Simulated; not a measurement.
## Molecular dynamics, with input and output: BHClF3 (part 1 of 3)

BHClF3, computed with RKS BLYP-D4/def2-SVP.

It belongs to a series of runs on one base structure; here: dynamics from the highest image of the converged band.

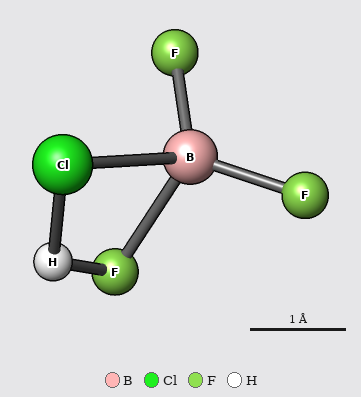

Figure 1. The structure as given in the input (ball-and-stick view, seen at a tilt).

## The input
```yaml
crystal:
  periodic: [false, false, false]
  atoms:
    - { symbol: B, position_ang: [0.011459, -0.189698, 0.037017] }
    - { symbol: Cl, position_ang: [0.003339, 0.222115, 2.042652] }
    - { symbol: F, position_ang: [1.160396, 0.16618, -0.532591] }
    - { symbol: F, position_ang: [-1.158226, 0.099208, -0.528239] }
    - { symbol: F, position_ang: [0.056755, -1.725818, 0.429098] }
    - { symbol: H, position_ang: [0.046575, -1.301186, 1.502764] }
basis:
  gaussian: { orbitals: def2-SVP }
hamiltonian:
  xc: blyp
  dispersion: d4
md:
  timestep: 0.5
  n_steps: 200
  ensemble: nve
  temperature: 100.0
  initial_velocities: maxwell_boltzmann
  seed: 4710
```

Hardware: 1 thread of Arm Neoverse V2, 24 GiB of memory available, shared host.

Run as:
```bash
dft run input.yaml --threads 1 --pin off --max-ram 2048MiB --backend cpu --events-out ev --progress --plain --runs-dir out
```

## Log
```
Engine: dft, aarch64-unknown-linux-gnu
Functional definition: BLYP
  parameter beta = 0.0042
  parameter a = 0.04918
  parameter b = 0.132
  parameter c = 0.2533
  parameter d = 0.349
  exchange = b88_x(beta = beta)
  correlation = lyp_c(a = a, b = b, c = c, d = d)
851 factors; their error is unknown
mean field evaluation 1: about -21355.0144 eV, gradient 4.5e1 eV
mean field evaluation 2: about -21347.5483 eV, gradient 8.5e1 eV
mean field evaluation 4: about -21357.9229 eV, gradient 1.9e0 eV
mean field evaluation 8: about -21357.9373 eV, gradient 5.3e-2 eV
mean field evaluation 16: about -21357.8903 eV, gradient 3.8e-5 eV
mean field -21357.89034707 eV, -784.8879933568 hartree, gradient 3.8e-5 eV, S^2 0.000000; 0 other end points of the search recorded, 0 dependent functions left out
the calculation of the forces begins
reference -21357.89059740 eV, -784.8880025561 hartree; 25, 25 occupied and 54, 54 virtual orbitals, 851 factors
md step     0: t =     0.00 fs  T =   100.0 K  F+E_penalty+E_count = -21358.12615868 eV  E_kin = 0.051704 eV  conserved = -21358.07445468 eV  (24 SCF iters)
these checks for a lower state are left out or cut short: starts, cluster_reference, orbital_swaps, neighbouring_geometries, increment
851 factors; their error is unknown
mean field -21357.89005708 eV, -784.8879826999 hartree, gradient 7.7e-6 eV, S^2 0.000000; 0 other end points of the search recorded, 0 dependent functions left out
the calculation of the forces begins
reference -21357.89030741 eV, -784.8879918994 hartree; 25, 25 occupied and 54, 54 virtual orbitals, 851 factors
md step     1: t =     0.50 fs  T =    99.3 K  F+E_penalty+E_count = -21358.12577907 eV  E_kin = 0.051327 eV  conserved = -21358.07445199 eV  (29 SCF iters)
[... from here on the SCF iterations and repeated set-up lines of each step are left out, up to the last step ...]
md step     2: t =     1.00 fs  T =    97.1 K  F+E_penalty+E_count = -21358.12465768 eV  E_kin = 0.050211 eV  conserved = -21358.07444659 eV  (29 SCF iters)
md step     3: t =     1.50 fs  T =    93.7 K  F+E_penalty+E_count = -21358.12287659 eV  E_kin = 0.048438 eV  conserved = -21358.07443899 eV  (29 SCF iters)
md step     4: t =     2.00 fs  T =    89.2 K  F+E_penalty+E_count = -21358.12055404 eV  E_kin = 0.046124 eV  conserved = -21358.07442976 eV  (29 SCF iters)
md step     5: t =     2.50 fs  T =    84.0 K  F+E_penalty+E_count = -21358.11783543 eV  E_kin = 0.043416 eV  conserved = -21358.07441950 eV  (29 SCF iters)
md step     6: t =     3.00 fs  T =    78.3 K  F+E_penalty+E_count = -21358.11488351 eV  E_kin = 0.040475 eV  conserved = -21358.07440864 eV  (29 SCF iters)
md step     7: t =     3.50 fs  T =    72.5 K  F+E_penalty+E_count = -21358.11186915 eV  E_kin = 0.037471 eV  conserved = -21358.07439784 eV  (29 SCF iters)
md step     8: t =     4.00 fs  T =    66.9 K  F+E_penalty+E_count = -21358.10896190 eV  E_kin = 0.034574 eV  conserved = -21358.07438780 eV  (29 SCF iters)
md step     9: t =     4.50 fs  T =    61.8 K  F+E_penalty+E_count = -21358.10632150 eV  E_kin = 0.031942 eV  conserved = -21358.07437905 eV  (29 SCF iters)
md step    10: t =     5.00 fs  T =    57.5 K  F+E_penalty+E_count = -21358.10409044 eV  E_kin = 0.029719 eV  conserved = -21358.07437179 eV  (29 SCF iters)
md step    11: t =     5.50 fs  T =    54.2 K  F+E_penalty+E_count = -21358.10238848 eV  E_kin = 0.028022 eV  conserved = -21358.07436622 eV  (28 SCF iters)
md step    12: t =     6.00 fs  T =    52.1 K  F+E_penalty+E_count = -21358.10130809 eV  E_kin = 0.026946 eV  conserved = -21358.07436256 eV  (29 SCF iters)
md step    13: t =     6.50 fs  T =    51.4 K  F+E_penalty+E_count = -21358.10091134 eV  E_kin = 0.026550 eV  conserved = -21358.07436088 eV  (29 SCF iters)
md step    14: t =     7.00 fs  T =    52.0 K  F+E_penalty+E_count = -21358.10122842 eV  E_kin = 0.026867 eV  conserved = -21358.07436118 eV  (29 SCF iters)
md step    15: t =     7.50 fs  T =    53.9 K  F+E_penalty+E_count = -21358.10225760 eV  E_kin = 0.027894 eV  conserved = -21358.07436338 eV  (29 SCF iters)
md step    16: t =     8.00 fs  T =    57.2 K  F+E_penalty+E_count = -21358.10396661 eV  E_kin = 0.029599 eV  conserved = -21358.07436728 eV  (26 SCF iters)
md step    17: t =     8.50 fs  T =    61.7 K  F+E_penalty+E_count = -21358.10629534 eV  E_kin = 0.031923 eV  conserved = -21358.07437244 eV  (29 SCF iters)
md step    18: t =     9.00 fs  T =    67.3 K  F+E_penalty+E_count = -21358.10916073 eV  E_kin = 0.034782 eV  conserved = -21358.07437891 eV  (29 SCF iters)
md step    19: t =     9.50 fs  T =    73.6 K  F+E_penalty+E_count = -21358.11246106 eV  E_kin = 0.038075 eV  conserved = -21358.07438610 eV  (29 SCF iters)
md step    20: t =    10.00 fs  T =    80.6 K  F+E_penalty+E_count = -21358.11608318 eV  E_kin = 0.041690 eV  conserved = -21358.07439357 eV  (29 SCF iters)
md step    21: t =    10.50 fs  T =    88.0 K  F+E_penalty+E_count = -21358.11990954 eV  E_kin = 0.045509 eV  conserved = -21358.07440085 eV  (29 SCF iters)
md step    22: t =    11.00 fs  T =    95.6 K  F+E_penalty+E_count = -21358.12382570 eV  E_kin = 0.049418 eV  conserved = -21358.07440747 eV  (28 SCF iters)
md step    23: t =    11.50 fs  T =   103.1 K  F+E_penalty+E_count = -21358.12772811 eV  E_kin = 0.053315 eV  conserved = -21358.07441331 eV  (28 SCF iters)
md step    24: t =    12.00 fs  T =   110.5 K  F+E_penalty+E_count = -21358.13152970 eV  E_kin = 0.057112 eV  conserved = -21358.07441742 eV  (28 SCF iters)
md step    25: t =    12.50 fs  T =   117.5 K  F+E_penalty+E_count = -21358.13516730 eV  E_kin = 0.060747 eV  conserved = -21358.07441987 eV  (29 SCF iters)
md step    26: t =    13.00 fs  T =   124.1 K  F+E_penalty+E_count = -21358.13860441 eV  E_kin = 0.064184 eV  conserved = -21358.07442050 eV  (29 SCF iters)
md step    27: t =    13.50 fs  T =   130.4 K  F+E_penalty+E_count = -21358.14183360 eV  E_kin = 0.067414 eV  conserved = -21358.07441933 eV  (29 SCF iters)
md step    28: t =    14.00 fs  T =   136.3 K  F+E_penalty+E_count = -21358.14487626 eV  E_kin = 0.070460 eV  conserved = -21358.07441651 eV  (29 SCF iters)
md step    29: t =    14.50 fs  T =   141.9 K  F+E_penalty+E_count = -21358.14778037 eV  E_kin = 0.073368 eV  conserved = -21358.07441230 eV  (27 SCF iters)
md step    30: t =    15.00 fs  T =   147.4 K  F+E_penalty+E_count = -21358.15061609 eV  E_kin = 0.076209 eV  conserved = -21358.07440703 eV  (27 SCF iters)
md step    31: t =    15.50 fs  T =   152.9 K  F+E_penalty+E_count = -21358.15347011 eV  E_kin = 0.079069 eV  conserved = -21358.07440120 eV  (28 SCF iters)
md step    32: t =    16.00 fs  T =   158.7 K  F+E_penalty+E_count = -21358.15643846 eV  E_kin = 0.082043 eV  conserved = -21358.07439517 eV  (28 SCF iters, 3 dispersion substeps)
md step    33: t =    16.50 fs  T =   164.8 K  F+E_penalty+E_count = -21358.15961976 eV  E_kin = 0.085230 eV  conserved = -21358.07438951 eV  (27 SCF iters, 3 dispersion substeps)
md step    34: t =    17.00 fs  T =   171.6 K  F+E_penalty+E_count = -21358.16310780 eV  E_kin = 0.088723 eV  conserved = -21358.07438454 eV  (27 SCF iters, 3 dispersion substeps)
md step    35: t =    17.50 fs  T =   179.1 K  F+E_penalty+E_count = -21358.16698566 eV  E_kin = 0.092605 eV  conserved = -21358.07438057 eV  (25 SCF iters, 3 dispersion substeps)
md step    36: t =    18.00 fs  T =   187.5 K  F+E_penalty+E_count = -21358.17132074 eV  E_kin = 0.096943 eV  conserved = -21358.07437801 eV  (28 SCF iters, 3 dispersion substeps)
md step    37: t =    18.50 fs  T =   196.9 K  F+E_penalty+E_count = -21358.17615994 eV  E_kin = 0.101783 eV  conserved = -21358.07437661 eV  (27 SCF iters, 3 dispersion substeps)
md step    38: t =    19.00 fs  T =   207.2 K  F+E_penalty+E_count = -21358.18152789 eV  E_kin = 0.107151 eV  conserved = -21358.07437696 eV  (27 SCF iters, 3 dispersion substeps)
md step    39: t =    19.50 fs  T =   218.6 K  F+E_penalty+E_count = -21358.18742247 eV  E_kin = 0.113043 eV  conserved = -21358.07437912 eV  (27 SCF iters, 3 dispersion substeps)
md step    40: t =    20.00 fs  T =   231.0 K  F+E_penalty+E_count = -21358.19381275 eV  E_kin = 0.119430 eV  conserved = -21358.07438322 eV  (27 SCF iters, 3 dispersion substeps)
md step    41: t =    20.50 fs  T =   244.2 K  F+E_penalty+E_count = -21358.20063630 eV  E_kin = 0.126247 eV  conserved = -21358.07438935 eV  (27 SCF iters, 3 dispersion substeps)
md step    42: t =    21.00 fs  T =   258.0 K  F+E_penalty+E_count = -21358.20779795 eV  E_kin = 0.133401 eV  conserved = -21358.07439743 eV  (27 SCF iters, 3 dispersion substeps)
md step    43: t =    21.50 fs  T =   272.2 K  F+E_penalty+E_count = -21358.21517122 eV  E_kin = 0.140764 eV  conserved = -21358.07440712 eV  (27 SCF iters, 3 dispersion substeps)
md step    44: t =    22.00 fs  T =   286.6 K  F+E_penalty+E_count = -21358.22260396 eV  E_kin = 0.148186 eV  conserved = -21358.07441760 eV  (27 SCF iters, 3 dispersion substeps)
md step    45: t =    22.50 fs  T =   300.8 K  F+E_penalty+E_count = -21358.22992963 eV  E_kin = 0.155501 eV  conserved = -21358.07442817 eV  (27 SCF iters, 3 dispersion substeps)
md step    46: t =    23.00 fs  T =   314.4 K  F+E_penalty+E_count = -21358.23698218 eV  E_kin = 0.162545 eV  conserved = -21358.07443755 eV  (27 SCF iters, 3 dispersion substeps)
md step    47: t =    23.50 fs  T =   327.2 K  F+E_penalty+E_count = -21358.24361441 eV  E_kin = 0.169170 eV  conserved = -21358.07444456 eV  (27 SCF iters, 3 dispersion substeps)
md step    48: t =    24.00 fs  T =   339.0 K  F+E_penalty+E_count = -21358.24971570 eV  E_kin = 0.175267 eV  conserved = -21358.07444856 eV  (27 SCF iters, 3 dispersion substeps)
md step    49: t =    24.50 fs  T =   349.6 K  F+E_penalty+E_count = -21358.25522422 eV  E_kin = 0.180775 eV  conserved = -21358.07444915 eV  (27 SCF iters, 3 dispersion substeps)
md step    50: t =    25.00 fs  T =   359.1 K  F+E_penalty+E_count = -21358.26013273 eV  E_kin = 0.185686 eV  conserved = -21358.07444649 eV  (27 SCF iters, 3 dispersion substeps)
md step    51: t =    25.50 fs  T =   367.6 K  F+E_penalty+E_count = -21358.26448511 eV  E_kin = 0.190044 eV  conserved = -21358.07444138 eV  (27 SCF iters, 3 dispersion substeps)
md step    52: t =    26.00 fs  T =   375.1 K  F+E_penalty+E_count = -21358.26836488 eV  E_kin = 0.193930 eV  conserved = -21358.07443492 eV  (28 SCF iters, 3 dispersion substeps)
md step    53: t =    26.50 fs  T =   381.9 K  F+E_penalty+E_count = -21358.27187820 eV  E_kin = 0.197450 eV  conserved = -21358.07442817 eV  (28 SCF iters, 3 dispersion substeps)
md step    54: t =    27.00 fs  T =   388.2 K  F+E_penalty+E_count = -21358.27513602 eV  E_kin = 0.200714 eV  conserved = -21358.07442207 eV  (26 SCF iters, 3 dispersion substeps)
md step    55: t =    27.50 fs  T =   394.2 K  F+E_penalty+E_count = -21358.27823903 eV  E_kin = 0.203822 eV  conserved = -21358.07441737 eV  (27 SCF iters, 3 dispersion substeps)
md step    56: t =    28.00 fs  T =   400.1 K  F+E_penalty+E_count = -21358.28126858 eV  E_kin = 0.206855 eV  conserved = -21358.07441407 eV  (27 SCF iters, 3 dispersion substeps)
md step    57: t =    28.50 fs  T =   405.9 K  F+E_penalty+E_count = -21358.28428612 eV  E_kin = 0.209874 eV  conserved = -21358.07441165 eV  (28 SCF iters, 3 dispersion substeps)
md step    58: t =    29.00 fs  T =   411.8 K  F+E_penalty+E_count = -21358.28733953 eV  E_kin = 0.212930 eV  conserved = -21358.07440956 eV  (28 SCF iters, 3 dispersion substeps)
md step    59: t =    29.50 fs  T =   417.9 K  F+E_penalty+E_count = -21358.29047219 eV  E_kin = 0.216065 eV  conserved = -21358.07440732 eV  (28 SCF iters, 3 dispersion substeps)
md step    60: t =    30.00 fs  T =   424.2 K  F+E_penalty+E_count = -21358.29372960 eV  E_kin = 0.219325 eV  conserved = -21358.07440493 eV  (27 SCF iters, 3 dispersion substeps)
md step    61: t =    30.50 fs  T =   430.8 K  F+E_penalty+E_count = -21358.29715877 eV  E_kin = 0.222756 eV  conserved = -21358.07440316 eV  (28 SCF iters, 3 dispersion substeps)
md step    62: t =    31.00 fs  T =   437.9 K  F+E_penalty+E_count = -21358.30079748 eV  E_kin = 0.226395 eV  conserved = -21358.07440280 eV  (28 SCF iters, 3 dispersion substeps)
md step    63: t =    31.50 fs  T =   445.3 K  F+E_penalty+E_count = -21358.30465850 eV  E_kin = 0.230254 eV  conserved = -21358.07440497 eV  (27 SCF iters, 3 dispersion substeps)
md step    64: t =    32.00 fs  T =   453.2 K  F+E_penalty+E_count = -21358.30871394 eV  E_kin = 0.234304 eV  conserved = -21358.07441003 eV  (28 SCF iters, 3 dispersion substeps)
md step    65: t =    32.50 fs  T =   461.2 K  F+E_penalty+E_count = -21358.31289031 eV  E_kin = 0.238473 eV  conserved = -21358.07441732 eV  (28 SCF iters, 3 dispersion substeps)
md step    66: t =    33.00 fs  T =   469.3 K  F+E_penalty+E_count = -21358.31707915 eV  E_kin = 0.242654 eV  conserved = -21358.07442528 eV  (27 SCF iters, 3 dispersion substeps)
md step    67: t =    33.50 fs  T =   477.2 K  F+E_penalty+E_count = -21358.32116146 eV  E_kin = 0.246729 eV  conserved = -21358.07443199 eV  (27 SCF iters, 3 dispersion substeps)
md step    68: t =    34.00 fs  T =   484.7 K  F+E_penalty+E_count = -21358.32503761 eV  E_kin = 0.250602 eV  conserved = -21358.07443593 eV  (27 SCF iters, 3 dispersion substeps)
md step    69: t =    34.50 fs  T =   491.7 K  F+E_penalty+E_count = -21358.32865096 eV  E_kin = 0.254214 eV  conserved = -21358.07443653 eV  (27 SCF iters, 3 dispersion substeps)
md step    70: t =    35.00 fs  T =   498.1 K  F+E_penalty+E_count = -21358.33199622 eV  E_kin = 0.257562 eV  conserved = -21358.07443441 eV  (28 SCF iters, 3 dispersion substeps)
md step    71: t =    35.50 fs  T =   504.2 K  F+E_penalty+E_count = -21358.33511010 eV  E_kin = 0.260679 eV  conserved = -21358.07443109 eV  (27 SCF iters, 3 dispersion substeps)
md step    72: t =    36.00 fs  T =   509.9 K  F+E_penalty+E_count = -21358.33804837 eV  E_kin = 0.263620 eV  conserved = -21358.07442805 eV  (28 SCF iters, 3 dispersion substeps)
md step    73: t =    36.50 fs  T =   515.3 K  F+E_penalty+E_count = -21358.34086070 eV  E_kin = 0.266434 eV  conserved = -21358.07442651 eV  (26 SCF iters, 3 dispersion substeps)
md step    74: t =    37.00 fs  T =   520.6 K  F+E_penalty+E_count = -21358.34357243 eV  E_kin = 0.269146 eV  conserved = -21358.07442667 eV  (28 SCF iters, 3 dispersion substeps)
md step    75: t =    37.50 fs  T =   525.6 K  F+E_penalty+E_count = -21358.34618166 eV  E_kin = 0.271754 eV  conserved = -21358.07442722 eV  (28 SCF iters, 3 dispersion substeps)
md step    76: t =    38.00 fs  T =   530.4 K  F+E_penalty+E_count = -21358.34867516 eV  E_kin = 0.274248 eV  conserved = -21358.07442724 eV  (28 SCF iters, 3 dispersion substeps)
md step    77: t =    38.50 fs  T =   535.0 K  F+E_penalty+E_count = -21358.35105166 eV  E_kin = 0.276627 eV  conserved = -21358.07442481 eV  (27 SCF iters, 3 dispersion substeps)
md step    78: t =    39.00 fs  T =   539.5 K  F+E_penalty+E_count = -21358.35334821 eV  E_kin = 0.278929 eV  conserved = -21358.07441913 eV  (28 SCF iters, 3 dispersion substeps)
md step    79: t =    39.50 fs  T =   543.9 K  F+E_penalty+E_count = -21358.35565155 eV  E_kin = 0.281241 eV  conserved = -21358.07441092 eV  (28 SCF iters, 3 dispersion substeps)
md step    80: t =    40.00 fs  T =   548.7 K  F+E_penalty+E_count = -21358.35808761 eV  E_kin = 0.283686 eV  conserved = -21358.07440203 eV  (28 SCF iters, 3 dispersion substeps)
md step    81: t =    40.50 fs  T =   553.9 K  F+E_penalty+E_count = -21358.36079152 eV  E_kin = 0.286397 eV  conserved = -21358.07439496 eV  (26 SCF iters, 3 dispersion substeps)
md step    82: t =    41.00 fs  T =   559.9 K  F+E_penalty+E_count = -21358.36386931 eV  E_kin = 0.289478 eV  conserved = -21358.07439169 eV  (26 SCF iters, 3 dispersion substeps)
md step    83: t =    41.50 fs  T =   566.6 K  F+E_penalty+E_count = -21358.36736908 eV  E_kin = 0.292977 eV  conserved = -21358.07439256 eV  (26 SCF iters, 3 dispersion substeps)
md step    84: t =    42.00 fs  T =   574.2 K  F+E_penalty+E_count = -21358.37127575 eV  E_kin = 0.296879 eV  conserved = -21358.07439626 eV  (27 SCF iters, 3 dispersion substeps)
md step    85: t =    42.50 fs  T =   582.4 K  F+E_penalty+E_count = -21358.37553006 eV  E_kin = 0.301129 eV  conserved = -21358.07440074 eV  (26 SCF iters, 3 dispersion substeps)
md step    86: t =    43.00 fs  T =   591.2 K  F+E_penalty+E_count = -21358.38006015 eV  E_kin = 0.305656 eV  conserved = -21358.07440434 eV  (26 SCF iters, 3 dispersion substeps)
md step    87: t =    43.50 fs  T =   600.3 K  F+E_penalty+E_count = -21358.38480784 eV  E_kin = 0.310401 eV  conserved = -21358.07440654 eV  (27 SCF iters, 3 dispersion substeps)
md step    88: t =    44.00 fs  T =   609.9 K  F+E_penalty+E_count = -21358.38973640 eV  E_kin = 0.315328 eV  conserved = -21358.07440839 eV  (26 SCF iters, 3 dispersion substeps)
md step    89: t =    44.50 fs  T =   619.7 K  F+E_penalty+E_count = -21358.39481579 eV  E_kin = 0.320404 eV  conserved = -21358.07441137 eV  (26 SCF iters, 3 dispersion substeps)
md step    90: t =    45.00 fs  T =   629.7 K  F+E_penalty+E_count = -21358.39999614 eV  E_kin = 0.325579 eV  conserved = -21358.07441733 eV  (26 SCF iters, 3 dispersion substeps)
md step    91: t =    45.50 fs  T =   639.7 K  F+E_penalty+E_count = -21358.40518165 eV  E_kin = 0.330755 eV  conserved = -21358.07442683 eV  (26 SCF iters, 3 dispersion substeps)
md step    92: t =    46.00 fs  T =   649.4 K  F+E_penalty+E_count = -21358.41022200 eV  E_kin = 0.335783 eV  conserved = -21358.07443889 eV  (26 SCF iters, 3 dispersion substeps)
md step    93: t =    46.50 fs  T =   658.5 K  F+E_penalty+E_count = -21358.41492770 eV  E_kin = 0.340477 eV  conserved = -21358.07445107 eV  (25 SCF iters, 3 dispersion substeps)
md step    94: t =    47.00 fs  T =   666.6 K  F+E_penalty+E_count = -21358.41910765 eV  E_kin = 0.344647 eV  conserved = -21358.07446046 eV  (26 SCF iters, 3 dispersion substeps)
md step    95: t =    47.50 fs  T =   673.4 K  F+E_penalty+E_count = -21358.42261606 eV  E_kin = 0.348152 eV  conserved = -21358.07446449 eV  (26 SCF iters, 3 dispersion substeps)
md step    96: t =    48.00 fs  T =   678.7 K  F+E_penalty+E_count = -21358.42539169 eV  E_kin = 0.350930 eV  conserved = -21358.07446214 eV  (26 SCF iters, 3 dispersion substeps)
md step    97: t =    48.50 fs  T =   682.8 K  F+E_penalty+E_count = -21358.42747288 eV  E_kin = 0.353018 eV  conserved = -21358.07445447 eV  (27 SCF iters, 3 dispersion substeps)
md step    98: t =    49.00 fs  T =   685.7 K  F+E_penalty+E_count = -21358.42898106 eV  E_kin = 0.354537 eV  conserved = -21358.07444404 eV  (26 SCF iters, 3 dispersion substeps)
md step    99: t =    49.50 fs  T =   687.9 K  F+E_penalty+E_count = -21358.43008073 eV  E_kin = 0.355647 eV  conserved = -21358.07443379 eV  (26 SCF iters, 3 dispersion substeps)
md step   100: t =    50.00 fs  T =   689.5 K  F+E_penalty+E_count = -21358.43093440 eV  E_kin = 0.356509 eV  conserved = -21358.07442551 eV  (26 SCF iters, 3 dispersion substeps)
md step   101: t =    50.50 fs  T =   691.0 K  F+E_penalty+E_count = -21358.43167395 eV  E_kin = 0.357254 eV  conserved = -21358.07441957 eV  (26 SCF iters, 3 dispersion substeps)
md step   102: t =    51.00 fs  T =   692.4 K  F+E_penalty+E_count = -21358.43239746 eV  E_kin = 0.357983 eV  conserved = -21358.07441430 eV  (26 SCF iters, 3 dispersion substeps)
md step   103: t =    51.50 fs  T =   693.9 K  F+E_penalty+E_count = -21358.43318928 eV  E_kin = 0.358781 eV  conserved = -21358.07440842 eV  (26 SCF iters, 3 dispersion substeps)
md step   104: t =    52.00 fs  T =   695.8 K  F+E_penalty+E_count = -21358.43414168 eV  E_kin = 0.359740 eV  conserved = -21358.07440144 eV  (26 SCF iters, 3 dispersion substeps)
md step   105: t =    52.50 fs  T =   698.1 K  F+E_penalty+E_count = -21358.43536259 eV  E_kin = 0.360968 eV  conserved = -21358.07439443 eV  (26 SCF iters, 3 dispersion substeps)
```

The BLYP-D4/def2-SVP dynamics run behind this (6 atoms in its input) needed 5.7 min on one thread of Arm Neoverse V2. The machine was shared, and the program was a development build.
